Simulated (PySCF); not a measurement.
## Run report: CH3AlCl2, geometry relaxation

- system: CH3AlCl2
- method: PBE0-D3(BJ)/ma-def2-SVP geometry optimisation, gas phase (PySCF 2.14.0)

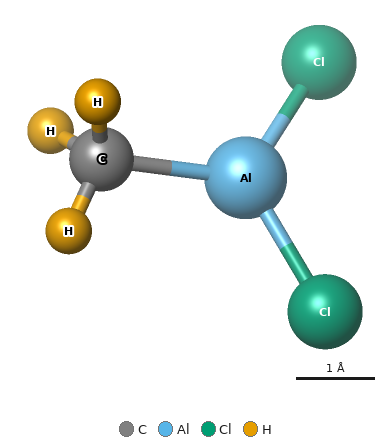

The starting structure (ball-and-stick view, seen at a tilt). Sticks mark near contacts. Bond lengths as drawn: Al–C 1.99 Å, Al–Cl 2.04 Å and C–H 1.09 Å.

Summary:

| quantity | value |
| --- | --- |
| outcome | converged |
| total energy | −1202.050844 hartree |
| dipole moment | 2.44 D |
| point group | C1 |
| hardware | 1 CPU thread, shared host |
| wall time | 16 s |
| peak memory | 0.39 GiB |

Input:
```
{"job": {"xc": "PBE0", "basis": "ma-def2-SVP", "d3": "d3bj", "grid": 1, "kind": "geom"}, "charge": 0, "multiplicity": 1}
C     -0.964190    -0.169112    -0.010582
Al     0.996290     0.163712    -0.009745
Cl     2.337407    -1.367503    -0.005742
Cl     1.728985     2.063064    -0.007284
H     -1.422467     0.136151     0.933352
H     -1.202172    -1.222941    -0.163195
H     -1.467185     0.406438    -0.790960
```

The first line tells a small driver script what to run in PySCF; the rest is the geometry in Å.

Launched with:
```bash
OMP_NUM_THREADS=1 python <driver script> task.json out
```

The program's output:
```
step   0  E = -1202.04609756  max force = 0.043427
step   1  E = -1202.04647947  max force = 0.015479
step   2  E = -1202.04880100  max force = 0.010253
step   3  E = -1202.05064981  max force = 0.003343
step   4  E = -1202.05082715  max force = 0.000586
step   5  E = -1202.05083921  max force = 0.000589
step   6  E = -1202.05084394  max force = 0.000423
optimisation converged
```

Trajectory as extended XYZ (Å, eV, eV/Å), 7 frames, from step=0 to step=6:
```
7
Properties=species:S:1:pos:R:3:forces:R:3 step=0 energy=-32709.34037
C    -0.9642   -0.1691   -0.0106    0.8908   0.1339  -0.0141
Al    0.9963    0.1637   -0.0097   -2.2331  -0.3853  -0.0006
Cl    2.3374   -1.3675   -0.0057    0.9376  -0.9909   0.0031
Cl    1.7290    2.0631   -0.0073    0.4944   1.2557   0.0026
H    -1.4225    0.1361    0.9334   -0.0367   0.1211   0.3447
H    -1.2022   -1.2229   -0.1632    0.0116  -0.3431  -0.0540
H    -1.4672    0.4064   -0.7910   -0.0646   0.2085  -0.2817
7
Properties=species:S:1:pos:R:3:forces:R:3 step=1 energy=-32709.35077
C    -0.7960   -0.1803    0.5097   -0.6048   0.0128  -0.5091
Al    0.6898    0.1721   -0.6634    0.7059  -0.0123   0.7960
Cl    2.0876   -1.3734   -1.0213   -0.0861  -0.0343  -0.2425
Cl    1.4067    2.1174   -1.0680   -0.1984  -0.0265  -0.1963
H    -0.6929    0.1821    1.5440    0.2394   0.0885  -0.0747
H    -1.0287   -1.2577    0.5404    0.0270   0.0662   0.0096
H    -1.6683    0.3411    0.0712   -0.0830  -0.0944   0.2171
7
Properties=species:S:1:pos:R:3:forces:R:3 step=2 energy=-32709.41394
C    -0.8129   -0.1749    0.5109   -0.3795  -0.0662  -0.4355
Al    0.7200    0.1368   -0.6189    0.5050   0.0776   0.5272
Cl    2.1412   -1.3590   -1.0813   -0.1709  -0.0225  -0.1312
Cl    1.3860    2.0894   -1.0664   -0.1537   0.0044  -0.1402
H    -0.6937    0.2086    1.5353    0.1789   0.0359  -0.0065
H    -1.0593   -1.2468    0.5600    0.0175   0.0058   0.0696
H    -1.6832    0.3473    0.0732    0.0028  -0.0350   0.1166
7
Properties=species:S:1:pos:R:3:forces:R:3 step=3 energy=-32709.46425
C    -0.8218   -0.1796    0.4937   -0.0989  -0.0391  -0.1343
Al    0.7645    0.1485   -0.5524    0.1719   0.0309   0.1118
Cl    2.1242   -1.3720   -1.0917   -0.0596   0.0083  -0.0433
Cl    1.3655    2.1025   -1.0768   -0.0733  -0.0412  -0.0310
H    -0.6765    0.2061    1.5154    0.0100  -0.0010   0.0371
H    -1.0662   -1.2510    0.5554    0.0428   0.0107   0.0354
H    -1.6915    0.3468    0.0691    0.0071   0.0313   0.0242
7
Properties=species:S:1:pos:R:3:forces:R:3 step=4 energy=-32709.46907
C    -0.8220   -0.1805    0.4889    0.0064   0.0184   0.0162
Al    0.7830    0.1554   -0.5265    0.0256  -0.0056  -0.0068
Cl    2.1109   -1.3791   -1.0953    0.0035   0.0056  -0.0167
Cl    1.3548    2.1066   -1.0840   -0.0245  -0.0212   0.0014
H    -0.6811    0.2004    1.5148   -0.0301  -0.0093   0.0064
H    -1.0599   -1.2527    0.5514    0.0140  -0.0016   0.0001
H    -1.6875    0.3512    0.0634    0.0051   0.0137  -0.0005
7
Properties=species:S:1:pos:R:3:forces:R:3 step=5 energy=-32709.46940
C    -0.8213   -0.1795    0.4904    0.0191   0.0124   0.0303
Al    0.7864    0.1532   -0.5227    0.0046  -0.0063  -0.0039
Cl    2.1133   -1.3787   -1.1000    0.0024   0.0044  -0.0096
Cl    1.3505    2.1042   -1.0852   -0.0118  -0.0044  -0.0004
H    -0.6883    0.1991    1.5183   -0.0158  -0.0061  -0.0034
H    -1.0593   -1.2518    0.5510   -0.0008  -0.0014  -0.0064
H    -1.6833    0.3549    0.0609    0.0023   0.0013  -0.0066
7
Properties=species:S:1:pos:R:3:forces:R:3 step=6 energy=-32709.46953
C    -0.8194   -0.1785    0.4933    0.0126  -0.0007   0.0218
Al    0.7893    0.1518   -0.5192   -0.0028  -0.0043   0.0023
Cl    2.1145   -1.3786   -1.1042    0.0021   0.0032  -0.0051
Cl    1.3465    2.1024   -1.0875   -0.0031   0.0061  -0.0010
H    -0.6965    0.1973    1.5232    0.0000  -0.0005  -0.0048
H    -1.0591   -1.2508    0.5496   -0.0067   0.0004  -0.0069
H    -1.6772    0.3577    0.0575   -0.0021  -0.0043  -0.0063
```

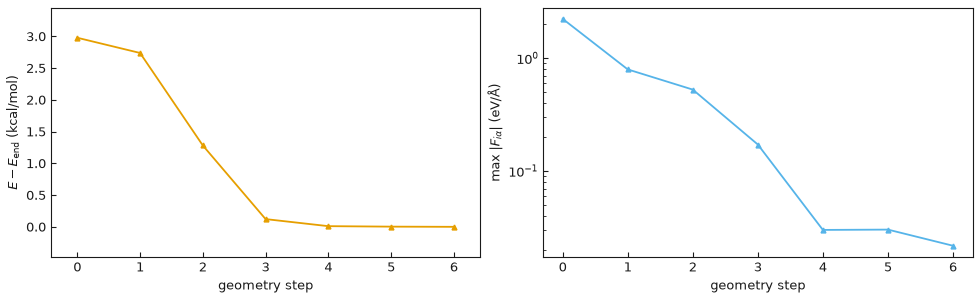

Progress of the relaxation, step by step (steps are counted from 0).

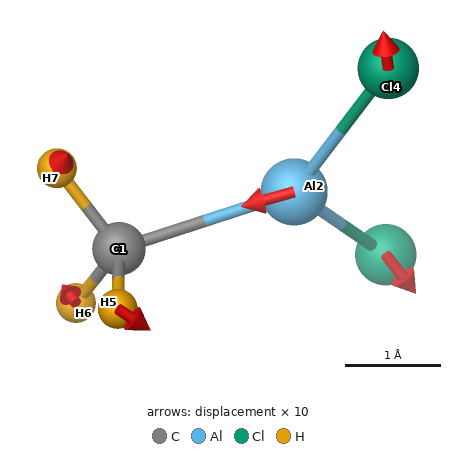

The starting structure with the displacements as red arrows, magnified 10 times (ball-and-stick view, seen at a tilt). The two geometries are laid on each other by the best rigid fit. After 6 geometry steps the energy has fallen by 2.98 kcal/mol. The largest force component goes from 2.2 to 0.022 eV/Å. Al2 moves most after the best rigid fit: 0.059 Å. Largest moves by element: Al 0.059 Å, Cl 0.056 Å, H 0.044 Å, C 0.007 Å. Among the contacts that change: Al2–Cl3 2.035 → 2.107 Å, C1–Al2 1.989 → 1.929 Å, C1–H5 1.093 → 1.103 Å. Among the angles that change: Cl3–Al2–Cl4 117.7° → 115.5°. (Atoms are counted from 1 in the order of the input.)

Hardware used: one thread of Arm Neoverse V2. The machine was shared with other jobs.
